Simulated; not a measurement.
# Dielectric response of LiF (001) films, part 2 of 4

How well do thin rocksalt LiF (001) films screen a perpendicular field?

Plane-wave DFT, r2SCAN, built-in PAW.

So far. Step 2 (Relaxation, 6 atoms, units 3): The gap is 7.68 eV, with the valence edge 8.07 eV and the conduction edge 0.38 eV under the upper vacuum level.

### Step 3. The relaxed film, single point, 6 atoms, units 3

The film was relaxed beforehand; a single point on the relaxed positions gives its levels and potential.

Input file input.yaml:

```yaml
crystal:
  lattice:
    - [2.84964033, 0.0, 0.0]
    - [0.0, 2.84964033, 0.0]
    - [0.0, 0.0, 22.03]
  atoms:
    - { symbol: Li, position: [0.5, 0.5, 0.4119179558] }
    - { symbol: F, position: [0.0, 0.0, 0.4092691628] }
    - { symbol: Li, position: [0.0, 0.0, 0.5000000012] }
    - { symbol: F, position: [0.5, 0.5, 0.4999999989] }
    - { symbol: Li, position: [0.5, 0.5, 0.5880820451] }
    - { symbol: F, position: [0.0, 0.0, 0.5907308362] }
kpoints:
  mp_grid: { grid: [10, 10, 1] }
hamiltonian:
  xc: r2scan
scf:
  occupations: { method: fixed }
  convergence: { dr2_threshold: 1.0e-09 }
efield:
  axis: 3
  dipole_correction: true
  ramp_position: 0.97
  ramp_width: 0.06
output:
  eigenvalues: true
  write_potential: true
  write_density: true
  volumetric_format: npy
```

Command:

```console
dft run input.yaml --threads 4 --pin off --max-ram 12288MiB --backend cpu --events-out ev --progress --plain --runs-dir out
```

Numbers of over 12 decimals in the logs are rounded to 6 here.

The program printed:

```text
[...]
Crystal: 6 atoms, lattice volume = 178.894 Å³
Basis set: ecut = 500 eV, 4561 PW (Γ), exchange–correlation on 96×96×648 points (64 copies of the dense FFT grid, shifted against one another)
Bands: 21, of which v1, the nominal top of the filled ones, is band 15 counted from 1 (14 counted from 0)
Symmetry: 8 space group operations
k-points: 21 of 100
[...]
SCF iter   1: F=—  HF=-3054.397363 eV  |F-HF|=—  |Δ(HF+E_count)|=         —  Δρ=4.82e-3  dr2=3.93e-2  dr2_τ=9.93e-2  ethr=1.77e-3  p=0.000 e·Å  D=4.80e-8 V/Å  ΔV_dip=-0.00 eV  dr2_dipole=4.78e-14  V_vac-E_F(+/−)=8.48/8.48 eV  ⟨swp⟩=5.0  Hψ=1893  notcnv=0  defer=73
[...]
SCF iter   8: F=-3054.531969 eV  HF=-3054.531969 eV  |F-HF|=1.20e-10  |Δ(HF+E_count)|=   2.36e-8  Δρ=4.40e-7  dr2=8.58e-11  dr2_τ=2.68e-11  ethr=3.33e-12  p=0.000 e·Å  D=2.73e-8 V/Å  ΔV_dip=-0.00 eV  dr2_dipole=7.54e-16  V_vac-E_F(+/−)=8.07/8.07 eV  ⟨swp⟩=11.8  Hψ=2284  notcnv=0
SCF 1 converged in 8 iterations: F = -3054.531969 eV  dr2 = 8.58e-11
[...]
SCF converged after 8 iterations
[...]
Free energy (F): -3054.531969 eV
[...]
Internal energy: -3054.531969 eV  (E = F + TS)
E sigma→0 (E₀):  -3054.531969 eV
Fermi energy:    -5.735091 eV
Dipole field:    D = 0.000000 V/Å  (p = 0.000000 e·Å, saw-weighted, corrected)
Work function:   Φ+ = 8.0682 eV   Φ− = 8.0682 eV
[...]
--- Band table (eV; the first three rows and the last of 21) ---
  k-point 0: bands = [... 11 lower, -6.0092, -6.0092, -5.8013, -5.8013, 1.9491, 2.0126, 2.6529, 3.3782, ... 2 higher]
  k-point 1: bands = [... 11 lower, -5.9839, -5.9521, -5.9185, -5.7914, 2.1348, 2.1861, 2.8390, 3.5567, ... 2 higher]
  k-point 2: bands = [... 11 lower, -6.2208, -5.9292, -5.9167, -5.7684, 2.6787, 2.7000, 3.3918, 4.0875, ... 2 higher]
  k-point 20: bands = [... 11 lower, -6.9872, -6.9537, -6.2009, -6.0934, 9.5988, 9.6125, 10.1713, 10.1713, ... 2 higher]
```

Wall time 6.3 s (4 threads of Arm Neoverse V1, shared host); peak memory 0.73 GiB.

In the SCF lines HF is the Harris–Foulkes energy and dr2 the Hartree energy of the density residual, in eV; the loop may stop once dr2 is under the threshold and the program's other checks hold. Hψ counts applications of the Hamiltonian.

Numbers from this step:

| Property | Result |
| --- | --- |
| dipole along the normal | 6.56e-8 e·Å |

Running mean over 2.015 Å of the planar mean; the ramp of the sawtooth is left out. The electron's electrostatic potential energy less the highest filled level by z:

| z (Å) | electron's electrostatic potential energy less the highest filled level (eV) |
| --- | --- |
| 3 | 8.07 |
| 4 | 8.07 |
| 5 | 8.07 |
| 6 | 8.07 |
| 7 | 7.97 |
| 8 | 4.94 |
| 9 | 1.46 |
| 10 | 0.996 |
| 11 | 1.16 |
| 12 | 0.990 |
| 13 | 1.44 |
| 14 | 4.75 |
| 15 | 7.96 |
| 16 | 8.06 |
| 17 | 8.07 |
| 18 | 8.07 |
| 19 | 8.07 |

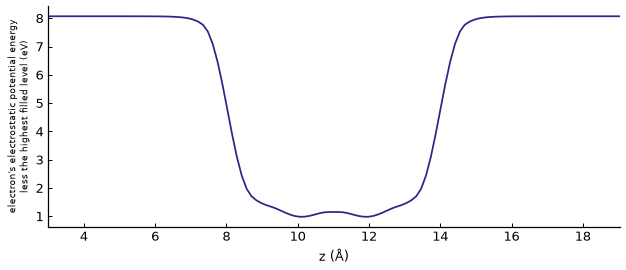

Electron's electrostatic potential energy less the highest filled level, plotted against z.

The gap is 7.68 eV, with the valence edge 8.07 eV and the conduction edge 0.38 eV under the upper vacuum level.

### Step 4. Atoms held, 6 atoms, units 3, field 0.05 V/Å

A sawtooth potential applies the field, turning back in the middle of the vacuum. With the dipole correction the typed value is the field outside the slab. The induced dipole is small, so the SCF threshold is tight.

input.yaml, as its differences from that of step 3:

```diff
@@ -18,3 +18,3 @@
   occupations: { method: fixed }
-  convergence: { dr2_threshold: 1.0e-09 }
+  convergence: { dr2_threshold: 1.0e-10 }
 efield:
@@ -24,4 +24,4 @@
   ramp_width: 0.06
+  amplitude: 0.05
 output:
-  eigenvalues: true
   write_potential: true
```

The program printed:

```text
[...]
Crystal: 6 atoms, lattice volume = 178.894 Å³
Basis set: ecut = 500 eV, 4561 PW (Γ), exchange–correlation on 96×96×648 points (64 copies of the dense FFT grid, shifted against one another)
Bands: 21, of which v1, the nominal top of the filled ones, is band 15 counted from 1 (14 counted from 0)
Symmetry: 8 space group operations
k-points: 21 of 100
[...]
SCF iter   1: F=—  HF=-3054.397678 eV  |F-HF|=—  |Δ(HF+E_count)|=         —  Δρ=4.82e-3  dr2=3.96e-2  dr2_τ=9.93e-2  ethr=1.77e-3  p=0.000 e·Å  D=4.80e-8 V/Å  ΔV_dip=-0.00 eV  dr2_dipole=8.39e-5  V_vac-E_F(+/−)=8.87/7.86 eV  ⟨swp⟩=4.9  Hψ=1891  notcnv=0  defer=75
[...]
SCF iter   8: F=-3054.532153 eV  HF=-3054.532153 eV  |F-HF|=1.37e-10  |Δ(HF+E_count)|=   2.83e-8  Δρ=4.64e-7  dr2=9.73e-11  dr2_τ=3.12e-11  ethr=1.00e-12  p=0.007 e·Å  D=7.46e-3 V/Å  ΔV_dip=-0.16 eV  dr2_dipole=2.45e-13  V_vac-E_F(+/−)=8.43/7.59 eV  ⟨swp⟩=10.5  Hψ=2580  notcnv=0
SCF 1 converged in 8 iterations: F = -3054.532153 eV  dr2 = 9.73e-11
[...]
SCF converged after 8 iterations
[...]
Free energy (F): -3054.532153 eV
[...]
Internal energy: -3054.532153 eV  (E = F + TS)
E sigma→0 (E₀):  -3054.532153 eV
Fermi energy:    -5.689752 eV
Dipole field:    D = 0.007463 V/Å  (p = 0.007378 e·Å, saw-weighted, corrected)
Work function:   not extracted (applied field tilts the vacuum); planar V_es + V_field profile in the machine report
[...]
--- Band table (eV; the first three rows and the last of 21) ---
  k-point 0: bands = [... 11 lower, -6.0174, -6.0174, -5.7925, -5.7925, 1.8145, 2.1376, 2.5735, 3.4400, ... 2 higher]
  k-point 1: bands = [... 11 lower, -5.9928, -5.9591, -5.9054, -5.7819, 1.9956, 2.3156, 2.7590, 3.6189, ... 2 higher]
  k-point 2: bands = [... 11 lower, -6.2171, -5.9286, -5.9265, -5.7559, 2.5288, 2.8404, 3.3098, 4.1511, ... 2 higher]
  k-point 20: bands = [... 11 lower, -6.9845, -6.9538, -6.2208, -6.0737, 9.5035, 9.7067, 10.1622, 10.1622, ... 2 higher]
```

The job ended after 6.5 s (4 threads; peak memory 0.73 GiB).

Numbers from this step:

| Item | Value |
| --- | --- |
| gap on the k-mesh | 7.504 eV |
| dipole along the normal | 0.007378 e·Å |

The dipole is 0.00738 e·Å, and the gap on the mesh 7.504 eV.

### Step 5. Single point, 6 atoms, units 3, field -0.05 V/Å

input.yaml, as its differences from that of step 4:

```diff
@@ -24,3 +24,3 @@
   ramp_width: 0.06
-  amplitude: 0.05
+  amplitude: -0.05
 output:
```

The program printed:

```text
[...]
Crystal: 6 atoms, lattice volume = 178.894 Å³
Basis set: ecut = 500 eV, 4561 PW (Γ), exchange–correlation on 96×96×648 points (64 copies of the dense FFT grid, shifted against one another)
Bands: 21, of which v1, the nominal top of the filled ones, is band 15 counted from 1 (14 counted from 0)
Symmetry: 8 space group operations
k-points: 21 of 100
[...]
k-point 0: bands = [... 11 lower, -6.0174, -6.0174, -5.7925, -5.7925, 1.8145, 2.1376, 2.5735, 3.4400, ... 2 higher]
  k-point 1: bands = [... 11 lower, -5.9928, -5.9591, -5.9054, -5.7819, 1.9956, 2.3156, 2.7590, 3.6189, ... 2 higher]
  k-point 2: bands = [... 11 lower, -6.2171, -5.9286, -5.9265, -5.7559, 2.5288, 2.8404, 3.3098, 4.1510, ... 2 higher]
  k-point 20: bands = [... 11 lower, -6.9845, -6.9538, -6.2208, -6.0737, 9.5035, 9.7067, 10.1622, 10.1622, ... 2 higher]
[key lines of the parts left out:]
SCF converged after 8 iterations
Free energy (F): -3054.532153 eV
Fermi energy:    -5.689750 eV
Dipole field:    D = -0.007463 V/Å  (p = -0.007378 e·Å, saw-weighted, corrected)
```

Elapsed: 6.4 s, on 4 threads; peak memory 0.73 GiB; 25 s of CPU time.

The dipole is -0.00738 e·Å, and the gap on the mesh 7.504 eV.

### Step 6. Response with the atoms held, 6 atoms, units 3

This step: plane-wave DFT, r2SCAN, built-in PAW; response to a field along the normal, atoms held.

The two fields give this film's response with the atoms held: the electronic part.

Numbers from this step:

| Quantity | Value |
| --- | --- |
| equivalent conductor thickness p/(ε₀AE) | 3.288 Å |
| distance between the outer atoms | 3.998 Å |
| thickness | 6.045 Å |

Local field over the applied field, running mean. From the potentials at -0.05 and 0.05 V/Å; running mean over 2.015 Å, taken twice. The local field over applied field by z:

| z (Å) | local field over applied field |
| --- | --- |
| 5 | 0.999 |
| 6 | 0.987 |
| 7 | 0.905 |
| 8 | 0.704 |
| 9 | 0.528 |
| 10 | 0.491 |
| 11 | 0.499 |
| 12 | 0.491 |
| 13 | 0.525 |
| 14 | 0.697 |
| 15 | 0.901 |
| 16 | 0.986 |
| 17 | 0.999 |

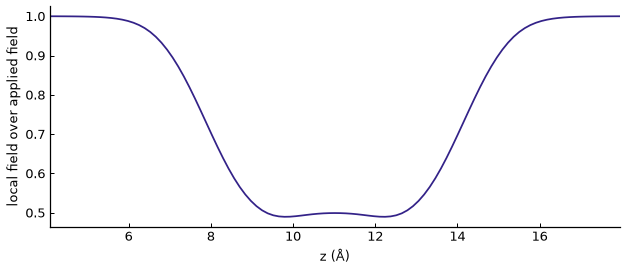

Local field over applied field against z.

The induced electron density oscillates, so the rows of the table below give means over windows of 1 Å about each position, cut where the curve ends. Its maxima inside the range that stand out by 2 % of the span (Å: e/Å³ per V/Å): 8.3: 0.00333, 9.1: 3.4e-4, 10.5: 0.00226, 12.5: 0.00256, 13.2: -6.0e-5. Its minima: 8.8: 6.0e-5, 9.5: -0.00256, 11.6: -0.00226, 12.9: -3.4e-4, 13.7: -0.00333.

Electrons, planar mean, per unit field. Table of induced electron density by z; means over each step:

| z (Å) | induced electron density (e/Å³ per V/Å) |
| --- | --- |
| 5 | 2.6e-6 |
| 6 | 3.9e-5 |
| 7 | 4.5e-4 |
| 8 | 0.00244 |
| 9 | 1.1e-4 |
| 10 | -2.9e-4 |
| 11 | 6.2e-5 |
| 12 | 1.6e-4 |
| 13 | 4.5e-5 |
| 14 | -0.00248 |
| 15 | -4.9e-4 |
| 16 | -4.1e-5 |
| 17 | -2.8e-6 |

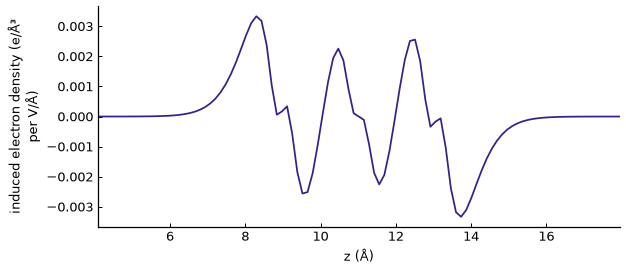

Induced electron density against z.

By hand: between -0.05 and 0.05 V/Å the dipole changes by 0.01476 e·Å, a slope of 0.1476 e·Å²/V. A perfect conductor of thickness t has p = ε₀AEt, so t = 180.95 × 0.1476 / 8.120 = 3.29 Å (e/ε₀ = 180.95 V·Å, A in Å²).

The induced dipole is that of a conductor 3.29 Å thick.

### Step 7. Relaxing in the field, 6 atoms, field 0.05 V/Å

This step: plane-wave DFT, r2SCAN, built-in PAW.

Now the atoms may follow the field. A weak field makes forces of meV/Å to tens of meV/Å, so the force tolerance is set well below the usual one.

input.yaml, as its differences from that of step 5:

```diff
@@ -24,3 +24,6 @@
   ramp_width: 0.06
-  amplitude: -0.05
+  amplitude: 0.05
+relax:
+  f_tol: 0.0006
+  max_steps: 70
 output:
```

The program printed:

```text
[...]
Crystal: 6 atoms, lattice volume = 178.894 Å³
Basis set: ecut = 500 eV, 4561 PW (Γ), exchange–correlation on 96×96×648 points (64 copies of the dense FFT grid, shifted against one another)
Bands: 21, of which v1, the nominal top of the filled ones, is band 15 counted from 1 (14 counted from 0)
Symmetry: 8 space group operations
k-points: 21 of 100
[...]
SCF iter   1: F=—  HF=-3054.397678 eV  |F-HF|=—  |Δ(HF+E_count)|=         —  Δρ=4.82e-3  dr2=3.96e-2  dr2_τ=9.93e-2  ethr=1.77e-3  p=0.000 e·Å  D=4.80e-8 V/Å  ΔV_dip=-0.00 eV  dr2_dipole=8.39e-5  V_vac-E_F(+/−)=8.87/7.86 eV  ⟨swp⟩=4.9  Hψ=1891  notcnv=0  defer=75
[...]
SCF iter   8: F=-3054.532153 eV  HF=-3054.532153 eV  |F-HF|=1.33e-10  |Δ(HF+E_count)|=   2.83e-8  Δρ=4.62e-7  dr2=9.70e-11  dr2_τ=3.10e-11  ethr=1.00e-12  p=0.007 e·Å  D=7.46e-3 V/Å  ΔV_dip=-0.16 eV  dr2_dipole=2.52e-13  V_vac-E_F(+/−)=8.43/7.59 eV  ⟨swp⟩=5.0  Hψ=2251  notcnv=0
SCF 1 converged in 8 iterations: F = -3054.532153 eV  dr2 = 9.70e-11
[...]
relax step   1: F+E_penalty+E_count = -3054.53215313 eV  Δ(F+E_penalty+E_count) = +0.000e0 eV  max|allowed force component| = 2.632e-2 eV/Å  Δτ_max = 0.0000 Å  (8 SCF iters, accepted)
[...]
SCF iter   6: F=-3054.532259 eV  HF=-3054.532259 eV  |F-HF|=2.95e-10  |Δ(HF+E_count)|=   1.11e-8  Δρ=2.41e-7  dr2=7.44e-11  dr2_τ=1.29e-11  ethr=1.00e-12  p=0.011 e·Å  D=1.07e-2 V/Å  ΔV_dip=-0.24 eV  dr2_dipole=1.79e-12  V_vac-E_F(+/−)=8.41/7.64 eV  ⟨swp⟩=5.3  Hψ=2245  notcnv=0
SCF 2 converged in 6 iterations: F = -3054.532259 eV  dr2 = 7.44e-11
relax step   2: F+E_penalty+E_count = -3054.53225907 eV  Δ(F+E_penalty+E_count) = -1.059e-4 eV  max|allowed force component| = 2.173e-2 eV/Å  Δτ_max = 0.0017 Å  (6 SCF iters, accepted)
SCF iter   1: F=—  HF=-3054.532219 eV  |F-HF|=—  |Δ(HF+E_count)|=         —  Δρ=5.66e-5  dr2=3.41e-5  dr2_τ=1.47e-4  ethr=5.48e-7  p=0.011 e·Å  D=1.07e-2 V/Å  ΔV_dip=-0.24 eV  dr2_dipole=1.09e-5  V_vac-E_F(+/−)=8.41/7.65 eV  ⟨swp⟩=2.1  Hψ=1039  notcnv=0  defer=84
[...]
SCF iter   6: F=-3054.532295 eV  HF=-3054.532295 eV  |F-HF|=5.37e-11  |Δ(HF+E_count)|=   3.41e-9  Δρ=1.46e-7  dr2=1.72e-11  dr2_τ=6.83e-12  ethr=1.00e-12  p=0.013 e·Å  D=1.31e-2 V/Å  ΔV_dip=-0.29 eV  dr2_dipole=1.02e-12  V_vac-E_F(+/−)=8.40/7.69 eV  ⟨swp⟩=6.4  Hψ=1926  notcnv=0
SCF 3 converged in 6 iterations: F = -3054.532295 eV  dr2 = 1.72e-11
relax step   3: F+E_penalty+E_count = -3054.53229538 eV  Δ(F+E_penalty+E_count) = -3.631e-5 eV  max|allowed force component| = 2.720e-3 eV/Å  Δτ_max = 0.0013 Å  (6 SCF iters, accepted)
[...]
relax step   4: F+E_penalty+E_count = -3054.53229595 eV  Δ(F+E_penalty+E_count) = -5.620e-7 eV  max|allowed force component| = 6.513e-4 eV/Å  Δτ_max = 0.0003 Å  (5 SCF iters, accepted)
SCF iter   1: F=—  HF=-3054.532296 eV  |F-HF|=—  |Δ(HF+E_count)|=         —  Δρ=4.43e-6  dr2=6.19e-8  dr2_τ=4.12e-7  ethr=1.59e-9  p=0.013 e·Å  D=1.32e-2 V/Å  ΔV_dip=-0.29 eV  dr2_dipole=4.21e-10  V_vac-E_F(+/−)=8.40/7.69 eV  ⟨swp⟩=2.1  Hψ=1043  notcnv=0  defer=42
[...]
SCF iter   4: F=-3054.532296 eV  HF=-3054.532296 eV  |F-HF|=6.82e-12  |Δ(HF+E_count)|=  8.22e-10  Δρ=2.63e-7  dr2=5.29e-11  dr2_τ=9.14e-12  ethr=1.00e-12  p=0.013 e·Å  D=1.33e-2 V/Å  ΔV_dip=-0.29 eV  dr2_dipole=2.76e-12  V_vac-E_F(+/−)=8.40/7.69 eV  ⟨swp⟩=6.0  Hψ=1898  notcnv=0
SCF 5 converged in 4 iterations: F = -3054.532296 eV  dr2 = 5.29e-11
relax step   5: F+E_penalty+E_count = -3054.53229604 eV  Δ(F+E_penalty+E_count) = -9.318e-8 eV  max|allowed force component| = 1.571e-4 eV/Å  Δτ_max = 0.0001 Å  (4 SCF iters, accepted)
NSCF: frozen V_eff on 21 k-points
[...]
SCF iter   3: F=-3054.532296 eV  HF=-3054.532296 eV  |F-HF|=2.32e-11  |Δ(HF+E_count)|=  6.91e-11  Δρ=4.57e-8  dr2=1.75e-12  dr2_τ=3.72e-13  ethr=1.00e-12  p=0.013 e·Å  D=1.33e-2 V/Å  ΔV_dip=-0.29 eV  dr2_dipole=5.23e-14  V_vac-E_F(+/−)=8.40/7.69 eV  ⟨swp⟩=5.0  Hψ=2175  notcnv=0
SCF 6 converged in 3 iterations: F = -3054.532296 eV  dr2 = 1.75e-12
[...]
SCF converged after 3 iterations
[...]
an eigenvalue changed by more than its tolerance at an iteration that met the thresholds in force, so the SCF went on 1 time: the last check found none over its tolerance
Free energy (F): -3054.532296 eV
[...]
Internal energy: -3054.532296 eV  (E = F + TS)
E sigma→0 (E₀):  -3054.532296 eV
Fermi energy:    -5.730912 eV
Dipole field:    D = 0.013255 V/Å  (p = 0.013105 e·Å, saw-weighted, corrected)
Work function:   not extracted (applied field tilts the vacuum); planar V_es + V_field profile in the machine report
[...]
--- Forces (eV/Å), atoms counted from 1 ---
  atom   1  Li     0.00000000     0.00000000    -0.00008693
  atom   2  F      0.00000000     0.00000000    -0.00001333
  atom   3  Li    -0.00000000     0.00000000    -0.00001962
  atom   4  F     -0.00000000     0.00000000     0.00015216
  atom   5  Li     0.00000000     0.00000000    -0.00008494
  atom   6  F     -0.00000000     0.00000000    -0.00001179
  max |Σ_I F_I| component: 6.44e-5 eV/Å
--- Band table (eV; the first three rows and the last of 21) ---
  k-point 0: bands = [... 11 lower, -6.0095, -6.0095, -5.8012, -5.8012, 1.8748, 2.0779, 2.6023, 3.4211, ... 2 higher]
  k-point 1: bands = [... 11 lower, -5.9842, -5.9525, -5.9182, -5.7913, 2.0566, 2.2553, 2.7880, 3.5999, ... 2 higher]
  k-point 2: bands = [... 11 lower, -6.2208, -5.9292, -5.9171, -5.7682, 2.5911, 2.7789, 3.3392, 4.1317, ... 2 higher]
  k-point 20: bands = [... 11 lower, -6.9873, -6.9538, -6.2014, -6.0929, 9.5562, 9.6544, 10.1699, 10.1699, ... 2 higher]
--- Relaxed structure (5 steps of the walk, 5 accepted, 0 SCFs on fresh bases) ---
  F+E_penalty+E_count = -3054.53229604 eV   max|allowed force component| = 1.571e-4 eV/Å
  atoms:
    - { symbol: Li, position: [0.5, 0.5, 0.412005] }
    - { symbol: F, position: [0, 0.0, 0.409164] }
    - { symbol: Li, position: [0, 0.0, 0.500075] }
    - { symbol: F, position: [0.5, 0.5, 0.499950] }
    - { symbol: Li, position: [0.5, 0.5, 0.588174] }
    - { symbol: F, position: [0, 0.0, 0.590632] }
```

Run time: 23 s. Hardware: 4 threads; peak memory 0.79 GiB; 90 s of CPU time.

Hardly anything moved in the relaxation; the energy changed by under 0.2 meV an atom.

Numbers from this step:

```yaml
gap_on_the_k_mesh: 7.606 eV
dipole_along_the_normal: 0.01310 e·Å
```

The relaxation took 5 steps and lowered the energy by 1.4e-4 eV; the largest force on the free atoms ends at 1.6e-4 eV/Å.

The dipole is 0.0131 e·Å, and the gap on the mesh 7.606 eV.

### Step 8. Relaxing in the field, 6 atoms, field -0.05 V/Å

The opposite sign, again from the field-free geometry; the difference of the two cancels what relaxes without a field.

input.yaml, as its differences from that of step 7:

```diff
@@ -24,3 +24,3 @@
   ramp_width: 0.06
-  amplitude: 0.05
+  amplitude: -0.05
 relax:
```

The program printed:

```text
[...]
Crystal: 6 atoms, lattice volume = 178.894 Å³
Basis set: ecut = 500 eV, 4561 PW (Γ), exchange–correlation on 96×96×648 points (64 copies of the dense FFT grid, shifted against one another)
Bands: 21, of which v1, the nominal top of the filled ones, is band 15 counted from 1 (14 counted from 0)
Symmetry: 8 space group operations
k-points: 21 of 100
[...]
--- Relaxed structure (5 steps of the walk, 5 accepted, 0 SCFs on fresh bases) ---
  F+E_penalty+E_count = -3054.53229604 eV   max|allowed force component| = 1.568e-4 eV/Å
  atoms:
    - { symbol: Li, position: [0.5, 0.5, 0.411826] }
    - { symbol: F, position: [0, 0.0, 0.409368] }
    - { symbol: Li, position: [0, 0.0, 0.499925] }
    - { symbol: F, position: [0.5, 0.5, 0.500050] }
    - { symbol: Li, position: [0.5, 0.5, 0.587995] }
    - { symbol: F, position: [0, 0.0, 0.590836] }
[key lines of the parts left out:]
SCF converged after 3 iterations
Free energy (F): -3054.532296 eV
Fermi energy:    -5.730911 eV
Dipole field:    D = -0.013255 V/Å  (p = -0.013104 e·Å, saw-weighted, corrected)
```

Run time: 23 s. Hardware: 4 threads; peak memory 0.78 GiB; 90 s of CPU time.

No atom moved by 0.005 Å in the relaxation.

The relaxation took 5 steps and lowered the energy by 1.4e-4 eV; the largest force on the free atoms ends at 1.6e-4 eV/Å.

The dipole is -0.0131 e·Å, and the gap on the mesh 7.606 eV.

### Step 9. Response with the atoms relaxed, 6 atoms, units 3

This step: plane-wave DFT, r2SCAN, built-in PAW; response to a field along the normal, atoms relaxed.

The two relaxed runs give the static response.

This step gave:

```yaml
equivalent_conductor_thickness_p_eps_0ae: 5.840 Å
```

Local field over the applied field, running mean. From the potentials at -0.05 and 0.05 V/Å; running mean over 2.015 Å, taken twice. Local field over applied field against z:

| z (Å) | local field over applied field |
| --- | --- |
| 5 | 0.999 |
| 6 | 0.985 |
| 7 | 0.811 |
| 8 | 0.480 |
| 9 | 0.211 |
| 10 | 0.0813 |
| 11 | 0.0525 |
| 12 | 0.0829 |
| 13 | 0.204 |
| 14 | 0.467 |
| 15 | 0.804 |
| 16 | 0.984 |
| 17 | 0.999 |

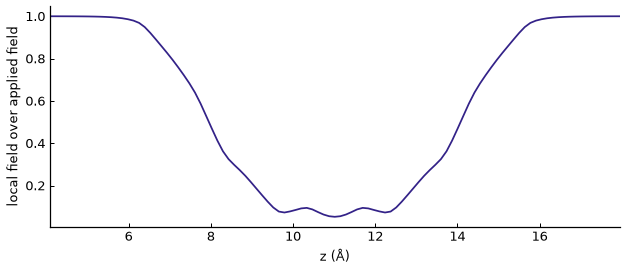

Local field over applied field against z.

The induced dipole is that of a conductor 5.84 Å thick.

[end of part 2 of 4]

[Logs are printed without paths, hosts, clocks, repeated set-up lines and the standing remarks that a program may print on its own settings, such as how far it seeks lower states.]

[Hosts, paths, dates, database ids (printed as entryN), source tags and the programs' standing remarks are cut or masked in the printed files.]

[Maps of the electrostatic potential energy from the program leave out the sawtooth potential of an applied field or a dipole correction, so their vacuum need not be flat; planar profiles and work functions include it.]
